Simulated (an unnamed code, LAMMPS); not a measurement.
# Amorphous trans-polyacetylene (as short chains C16H20) at 250 K (72 atoms): a short ab initio trajectory, part 3 of 4

Aim: follow amorphous trans-polyacetylene (as short chains C16H20) at 250 K (72 atoms) for a short time with forces from DFT, then look at structure and electrons in the last frame.

unnamed code; Kohn-Sham DFT, r2SCAN+D3(BJ), PAW (set soft_2), plane waves.

The cell: 32 C and 40 H. The network of contacts between molecules at the start is that of the classical potential that made the cell. The density was typed from a rule of thumb and may lie off the real one at this temperature.

So far. Step 4 (Dynamics at 250 K): Over the second half of 50 fs the temperature averages 277 K with swings of 16 K r.m.s. From first frame to last H has the largest mean square displacement, 0.14 Å² at the end; the farthest move is 0.75 Å. The run spans 0.05 ps, too short for its means to be equilibrium values.

### 6. Single point at the last frame

The last frame is solved once more, with the analyses that the dynamics left out.

The input, input.yaml:

```yaml
crystal:
  lattice:
    - [8.68621, 0.0, 0.0]
    - [0.0, 8.68621, 0.0]
    - [0.0, 0.0, 8.68621]
  atoms:
    - { symbol: C, position: [0.94796, 0.64357, 0.07173] }
    - { symbol: C, position: [0.85198, 0.76371, 0.01719] }
    - { symbol: C, position: [0.73692, 0.82112, 0.10333] }
    - { symbol: C, position: [0.63468, 0.95124, 0.06549] }
    - { symbol: C, position: [0.51535, 0.99292, 0.15963] }
    - { symbol: C, position: [0.40571, 0.11193, 0.14518] }
    - { symbol: C, position: [0.33878, 0.17546, 0.27364] }
    - { symbol: C, position: [0.24683, 0.31394, 0.26873] }
    - { symbol: C, position: [0.20587, 0.39492, 0.40537] }
    - { symbol: C, position: [0.11388, 0.53204, 0.39195] }
    - { symbol: C, position: [0.01877, 0.57908, 0.50947] }
    - { symbol: C, position: [0.90827, 0.69949, 0.48457] }
    - { symbol: C, position: [0.80484, 0.73818, 0.59612] }
    - { symbol: C, position: [0.69202, 0.86111, 0.58122] }
    - { symbol: C, position: [0.59142, 0.90975, 0.68477] }
    - { symbol: C, position: [0.48846, 0.04754, 0.65596] }
    - { symbol: H, position: [0.95358, 0.54954, 0.97906] }
    - { symbol: H, position: [0.90453, 0.57589, 0.17629] }
    - { symbol: H, position: [0.06784, 0.68784, 0.08072] }
    - { symbol: H, position: [0.8836, 0.82942, 0.91539] }
    - { symbol: H, position: [0.71393, 0.7695, 0.21256] }
    - { symbol: H, position: [0.64891, 0.01265, 0.94973] }
    - { symbol: H, position: [0.51665, 0.94186, 0.27341] }
    - { symbol: H, position: [0.37043, 0.15275, 0.02973] }
    - { symbol: H, position: [0.35746, 0.12843, 0.38772] }
    - { symbol: H, position: [0.19887, 0.3602, 0.16018] }
    - { symbol: H, position: [0.24087, 0.35516, 0.52086] }
    - { symbol: H, position: [0.09856, 0.59277, 0.28138] }
    - { symbol: H, position: [0.02618, 0.53919, 0.62502] }
    - { symbol: H, position: [0.9131, 0.76308, 0.38163] }
    - { symbol: H, position: [0.81232, 0.68471, 0.70809] }
    - { symbol: H, position: [0.69206, 0.93689, 0.4825] }
    - { symbol: H, position: [0.58374, 0.85138, 0.79096] }
    - { symbol: H, position: [0.53847, 0.13185, 0.58195] }
    - { symbol: H, position: [0.4389, 0.10274, 0.75363] }
    - { symbol: H, position: [0.38432, 0.00525, 0.59101] }
    - { symbol: C, position: [0.50837, 0.59398, 0.37332] }
    - { symbol: C, position: [0.48457, 0.54341, 0.53601] }
    - { symbol: C, position: [0.5718, 0.44651, 0.6198] }
    - { symbol: C, position: [0.57658, 0.42853, 0.78833] }
    - { symbol: C, position: [0.68054, 0.34656, 0.8691] }
    - { symbol: C, position: [0.67205, 0.33293, 0.02931] }
    - { symbol: C, position: [0.79115, 0.26702, 0.11234] }
    - { symbol: C, position: [0.80044, 0.25995, 0.27324] }
    - { symbol: C, position: [0.91181, 0.17429, 0.33845] }
    - { symbol: C, position: [0.93623, 0.15005, 0.5034] }
    - { symbol: C, position: [0.03495, 0.04036, 0.55877] }
    - { symbol: C, position: [0.0849, 0.02629, 0.71313] }
    - { symbol: C, position: [0.16981, 0.896, 0.74895] }
    - { symbol: C, position: [0.2379, 0.85777, 0.90008] }
    - { symbol: C, position: [0.30712, 0.71993, 0.92065] }
    - { symbol: C, position: [0.35871, 0.65085, 0.07089] }
    - { symbol: H, position: [0.61863, 0.54844, 0.32899] }
    - { symbol: H, position: [0.41784, 0.54433, 0.30178] }
    - { symbol: H, position: [0.5066, 0.72197, 0.36917] }
    - { symbol: H, position: [0.39182, 0.60658, 0.59566] }
    - { symbol: H, position: [0.67544, 0.39238, 0.55375] }
    - { symbol: H, position: [0.47679, 0.4698, 0.84535] }
    - { symbol: H, position: [0.77229, 0.27654, 0.81296] }
    - { symbol: H, position: [0.56354, 0.37438, 0.08917] }
    - { symbol: H, position: [0.89118, 0.2201, 0.04382] }
    - { symbol: H, position: [0.72961, 0.337, 0.3416] }
    - { symbol: H, position: [0.98721, 0.11607, 0.25343] }
    - { symbol: H, position: [0.88782, 0.22409, 0.58872] }
    - { symbol: H, position: [0.07648, 0.95788, 0.47403] }
    - { symbol: H, position: [0.03994, 0.1083, 0.80594] }
    - { symbol: H, position: [0.20185, 0.81923, 0.65347] }
    - { symbol: H, position: [0.21728, 0.91862, 0.00343] }
    - { symbol: H, position: [0.32053, 0.65028, 0.81351] }
    - { symbol: H, position: [0.33269, 0.72903, 0.15945] }
    - { symbol: H, position: [0.48078, 0.63813, 0.08128] }
    - { symbol: H, position: [0.30681, 0.53936, 0.09984] }
kpoints:
  mp_grid: { grid: [2, 2, 2] }
hamiltonian:
  xc: r2scan
  dispersion: d3bj
scf:
  occupations: { method: gaussian, width: 0.05 }
output:
  forces: true
  stress: true
  populations: true
  dos:
    method: { smearing: { sigma: 0.15 } }
    de: 0.1
    projected: { site_lists: { C: [C], H: [H] } }
  eigenvalues: true
  write_density: true
  write_potential: true
  volumetric_format: npy
  elf: true
```

On the command line:

```console
$ dft run input.yaml --threads 4 --pin off --max-ram 8192MiB --backend cpu --events-out ev --progress --plain --runs-dir out
```

The log of the run:

```text
[...]
Crystal: 72 atoms, lattice volume = 655.377 Å³
Basis set: ecut = 500 eV, 16663 PW (Γ), exchange–correlation on 256×256×256 points (64 copies of the dense FFT grid, shifted against one another)
Bands: 156, of which v1, the nominal top of the filled ones, is band 84 counted from 1 (83 counted from 0)
Symmetry: 1 space group operations
[...]
k-points: 8
[...]
SCF iter   1: F=—  HF=-8691.405542 eV  |F-HF|=—  |Δ(HF+E_count)|=         —  Δρ=7.36e-3  dr2=3.06e-1  dr2_τ=6.48e0  ethr=1.77e-3  ⟨swp⟩=5.6  Hψ=5545  notcnv=0  defer=320
[...]
SCF iter  10: F=-8690.624476 eV  HF=-8690.624476 eV  |F-HF|=8.90e-8  |Δ(HF+E_count)|=   3.85e-7  Δρ=1.77e-6  dr2=2.58e-8  dr2_τ=2.33e-9  ethr=5.95e-11  ⟨swp⟩=21.5  Hψ=12039  notcnv=0
SCF 1 converged in 10 iterations: F = -8690.624476 eV  dr2 = 2.58e-8
[...]
WARN: The input density's exchange-correlation potential varies sharply where the density is thin. Do not read a vacuum level from v_tot or v_xc, or from such a field of the output density. On a cell that repeats whose density bears no net charge and no dipole along the vacuum's axis use v_es (v_loc + v_h of the components); [...]
SCF converged after 10 iterations
Free energy (F): -8690.624476 eV
[...]
Internal energy: -8690.624476 eV  (E = F + TS)
E sigma→0 (E₀):  -8690.624476 eV
Fermi energy:    1.909282 eV
[...]
--- Forces (eV/Å), atoms counted from 1 ---
  atom   1  C      1.10282467    -3.37887583    -0.36220705
  atom   2  C     -1.38758543     2.31312214     0.20351857
  atom   3  C     -1.03074802     1.56671462    -0.64671528
  atom   4  C     -0.01689432    -0.21116830    -1.24020673
  atom   5  C      1.09659559    -0.32289549     0.09627246
  atom   6  C     -0.59565194     0.18028632    -0.17316785
  atom   7  C     -0.80715349     1.13816005    -0.92013133
  atom   8  C     -0.39272939     0.27544029     2.27497499
  atom   9  C      0.11742659    -0.44938726    -2.35375879
  atom  10  C     -0.33212053    -0.64376161     0.93493741
  atom  11  C      0.19321099     1.45972838    -1.48658749
  atom  12  C     -0.00789343    -0.77691136     1.96666842
  atom  13  C     -0.48141817     1.11538311    -0.47319315
  atom  14  C      1.15154296    -0.06881199    -0.70025965
[...]
atom  71  H      0.79513309    -0.22376284    -0.43669874
  atom  72  H      0.03590769     0.28683031    -0.43693099
  max |Σ_I F_I| component: 1.38e-4 eV/Å
--- Stress (GPa, compression-positive) ---
       -0.380755       1.232450       0.080432
        1.232450      -1.225241      -0.406551
        0.080431      -0.406550      -1.585529
  P = ⅓ Tr σ = -1.0638 GPa (-10.638 kbar)
--- Band table (eV; the first three rows and the last of 8) ---
[...]
--- Löwdin populations: 72 sites ---
  site symbol       q [e]
     0      C      4.4049
     1      C      4.1041
     2      C      4.1424
[...]
71      H      0.8259
  spilling = 0.011669 (of n_electrons = 168.000000)
```

Wall time 22 s (4 threads of Intel Xeon 6975P-C (Granite Rapids), shared host); peak memory 3.9 GiB.

The program notes that the exchange-correlation potential is rough where the density is thin.

The run gave:

| Property | Result |
| --- | --- |
| free energy | -8690.6245 eV |
| free energy per atom | -120.7031 eV/atom |
| SCF cycles | 10 |
| pressure | -1.064 GPa |
| r.m.s. force component | 0.8427 eV/Å |
| longest force | 3.573 eV/Å |
| Fermi energy | 1.909 eV |
| gap (highest filled to lowest empty level) | 1.32 eV |
| spilling of the projection | 0.01167 |

Neighbours are counted within 1.34 Å (H-C), 1.85 Å (C-C), the cutoffs taken from the dynamics.

Length of the force by element and coordination:

| element | coordination | atoms | mean length of the force (eV/Å) | spread | least | most |
| --- | --- | --- | --- | --- | --- | --- |
| C | all | 32 | 1.74 | 0.658 | 0.626 | 3.57 |
| C | 3 | 28 | 1.69 | 0.580 | 0.626 | 2.76 |
| C | 4 | 4 | 2.08 | 0.987 | 0.937 | 3.57 |
| H | all | 40 | 0.937 | 0.432 | 0.290 | 2.05 |

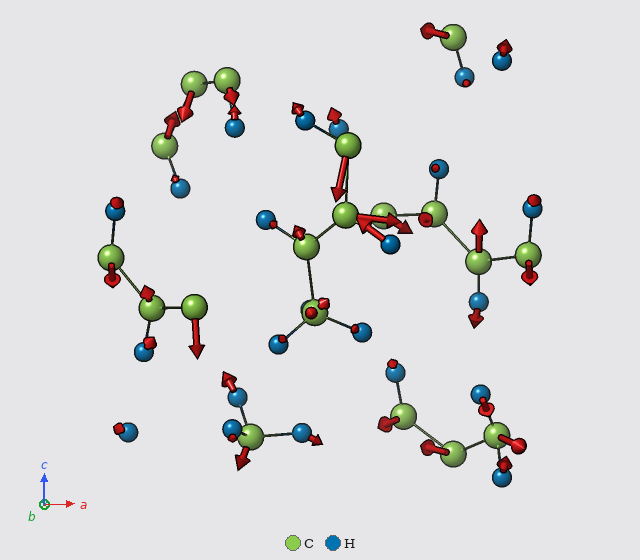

Forces as arrows; the longest in the cell is 3.57 eV/Å. Drawn is a slice 4 Å thick, seen along the normal of the ac plane. Bonds to atoms that aren't drawn are left out.

Löwdin charges by element and coordination (they lack the spilled electrons, 0.027 e an atom on average):

| element | coordination | atoms | mean charge (e) | spread | least | most |
| --- | --- | --- | --- | --- | --- | --- |
| C | all | 32 | -0.157 | 0.107 | -0.468 | -0.0779 |
| C | 3 | 28 | -0.118 | 0.0184 | -0.153 | -0.0779 |
| C | 4 | 4 | -0.435 | 0.0252 | -0.468 | -0.405 |
| H | all | 40 | 0.175 | 0.015 | 0.131 | 0.208 |

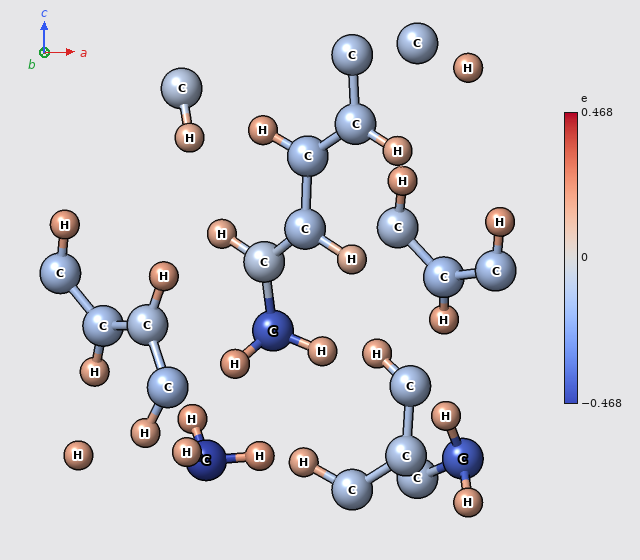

Atoms coloured by Löwdin charge. Drawn is a slice 5 Å thick, seen along the normal of the ac plane. Bonds to atoms that aren't drawn are left out.

Density of states as counts of states in windows of 1 eV (from the Fermi level), total and the larger projections:

| from (eV) | to (eV) | total | C p | H s | C s |
| --- | --- | --- | --- | --- | --- |
| -18 | -17 | 12.3 | 1.5 | 1.7 | 8.9 |
| -17 | -16 | 5.1 | 1.1 | 0.7 | 3.3 |
| -16 | -15 | 6.3 | 1.8 | 0.9 | 3.5 |
| -15 | -14 | 5.3 | 1.7 | 0.9 | 2.6 |
| -14 | -13 | 4.1 | 1.5 | 0.7 | 1.9 |
| -13 | -12 | 4.0 | 1.7 | 0.6 | 1.6 |
| -12 | -11 | 5.9 | 2.8 | 1.2 | 1.8 |
| -11 | -10 | 16.5 | 8.0 | 4.6 | 3.5 |
| -10 | -9 | 1.7 | 0.8 | 0.5 | 0.3 |
| -9 | -8 | 12.4 | 9.9 | 1.9 | 0.3 |
| -8 | -7 | 13.6 | 10.0 | 3.0 | 0.5 |
| -7 | -6 | 18.0 | 12.8 | 4.6 | 0.4 |
| -6 | -5 | 24.7 | 17.6 | 6.6 | 0.3 |
| -5 | -4 | 16.9 | 12.9 | 3.8 | 0.1 |
| -4 | -3 | 6.4 | 5.8 | 0.5 | 0.0 |
| -3 | -2 | 4.2 | 4.0 | 0.2 | 0.0 |
| -2 | -1 | 3.8 | 3.6 | 0.1 | 0.0 |
| -1 | 0 | 3.9 | 3.7 | 0.1 | 0.0 |
| 0 | 1 | 2.9 | 2.7 | 0.1 | 0.0 |
| 1 | 2 | 2.6 | 2.4 | 0.1 | 0.0 |
| 2 | 3 | 3.8 | 3.3 | 0.2 | 0.0 |
| 3 | 4 | 10.6 | 6.2 | 1.9 | 0.4 |
| 4 | 5 | 14.6 | 7.4 | 2.9 | 0.9 |

Between -19 and -18 eV lie 3 more states.

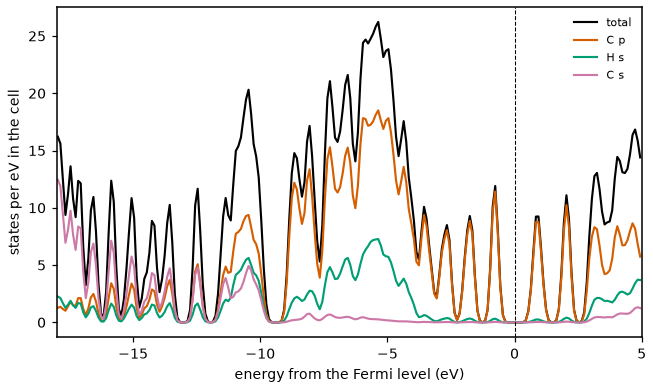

Total and projected density of states, with the broadening of the input.

The levels nearest the highest filled one (over half full), pooled over k-points and spins:

| level less the highest filled one (eV) | occupation |
| --- | --- |
| -0.104 | 2 |
| -0.0669 | 2 |
| -0.0385 | 2 |
| -0.0161 | 2 |
| -0.015 | 2 |
| 0 | 2 |
| 1.32 | 0 |
| 1.36 | 0 |
| 1.45 | 0 |
| 1.49 | 0 |
| 1.50 | 0 |
| 1.50 | 0 |

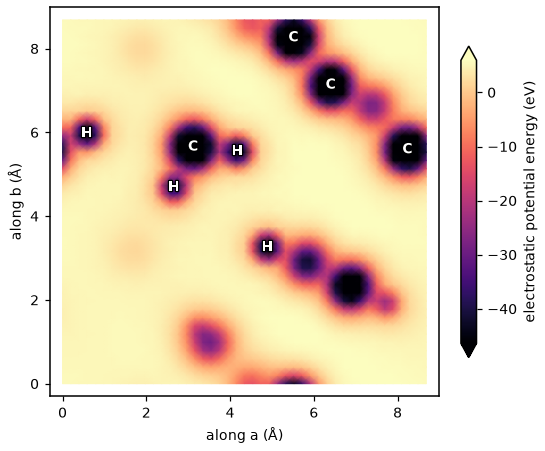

Electrostatic potential energy in the ab plane at fractional z = 0.081, with atoms of C and H within 0.2 Å of it. With pseudopotentials it is smooth inside the atoms' cores, unlike the true potential.

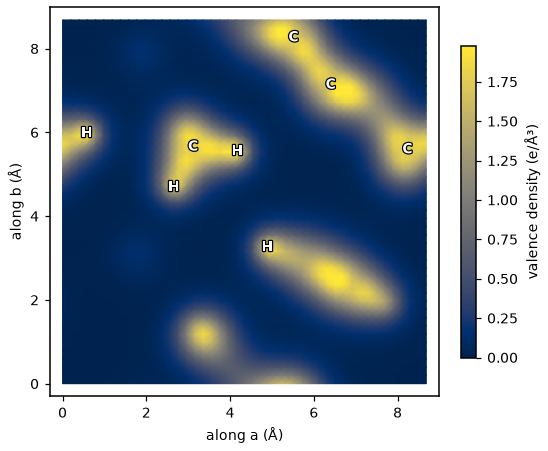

Valence density in the ab plane at fractional z = 0.081, with atoms of C and H within 0.2 Å of it. It is the smooth field of the valence electrons, not physical close to the nuclei.

Mean Löwdin charges: C -0.16, H +0.17 e (they miss 1.2 % of the electrons, so they add up to more than the cell's charge). The largest share in the top eV of filled states is C p (97 % of the projected weight), and in the lowest eV of empty states C p (97 % of the projected weight).

The surroundings of C1, which bears the longest force, nearest first, numbered as they follow in the input and with coordinates relative to it.

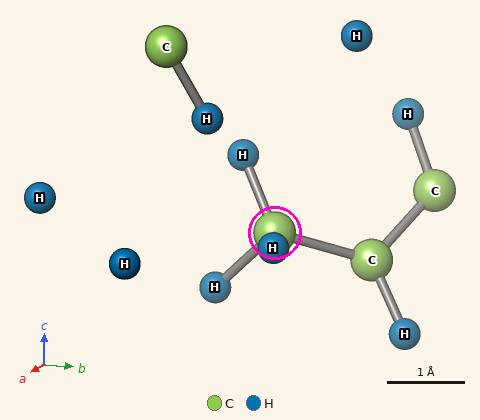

The atoms of the table, within 3.4 Å (arrows a, b, c point along x, y, z); some may hide others; the central atom is ringed.

| atom | x | y | z | distance (Å) | bonds | Löwdin charge (e) | Fx | Fy | Fz (eV/Å) |
| --- | --- | --- | --- | --- | --- | --- | --- | --- | --- |
| C1 | 0.00 | 0.00 | 0.00 | 0.00 | 4 | -0.40 | 1.10 | -3.38 | -0.36 |
| H19 | 1.04 | 0.38 | 0.08 | 1.11 | 1 | 0.18 | -0.60 | -0.53 | 0.26 |
| H18 | -0.38 | -0.59 | 0.91 | 1.15 | 1 | 0.17 | 0.50 | 1.28 | -1.18 |
| H17 | 0.05 | -0.82 | -0.80 | 1.15 | 1 | 0.17 | 0.25 | 0.83 | 0.83 |
| C2 | -0.83 | 1.04 | -0.47 | 1.42 | 3 | -0.10 | -1.39 | 2.31 | 0.20 |
| H20 | -0.56 | 1.61 | -1.36 | 2.18 | 1 | 0.18 | 0.05 | -0.35 | -0.20 |
| H28 | 1.31 | -0.44 | 1.82 | 2.29 | 1 | 0.17 | 0.36 | -0.75 | 0.69 |
| C3 | -1.83 | 1.54 | 0.27 | 2.41 | 3 | -0.14 | -1.03 | 1.57 | -0.65 |
| H21 | -2.03 | 1.09 | 1.22 | 2.61 | 1 | 0.17 | -0.17 | -0.37 | 0.51 |
| H30 | -0.30 | 1.04 | 2.69 | 2.90 | 1 | 0.18 | -0.18 | 0.45 | -1.18 |
| H72 | 3.12 | -0.91 | 0.24 | 3.25 | 1 | 0.17 | 0.04 | 0.29 | -0.44 |
| C10 | 1.44 | -0.97 | 2.78 | 3.28 | 3 | -0.13 | -0.33 | -0.64 | 0.93 |
| H26 | 2.18 | -2.46 | 0.77 | 3.38 | 1 | 0.17 | 0.47 | -0.42 | 0.46 |

The column of bonds counts only the pairs H-C within 1.34 Å, C-C within 1.85 Å; other neighbours, such as metal atoms beside each other in a compound, aren't counted, and periodic images can show an atom twice.

(Continued in part 4 of 4.)

[Logs are printed without paths, hosts, clocks, repeated set-up lines and the standing remarks that a program may print on its own settings, such as how far it seeks lower states.]

[Hosts, paths, dates, database ids (printed as entryN), source tags and the programs' standing remarks are cut or masked in the printed files.]
